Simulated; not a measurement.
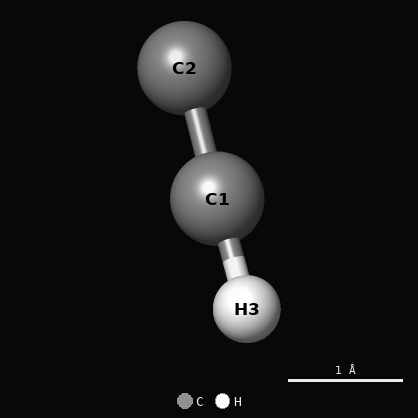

Simulated data, not a measurement (program: the program).

Atoms carry their numbers in the input. Charge 0, doublet. Geometry: a fixed input geometry, not necessarily a minimum.

What are the angles C2–C1–H3?

```json
{"angle": "C2–C1–H3", "degrees": "179.2"}
```
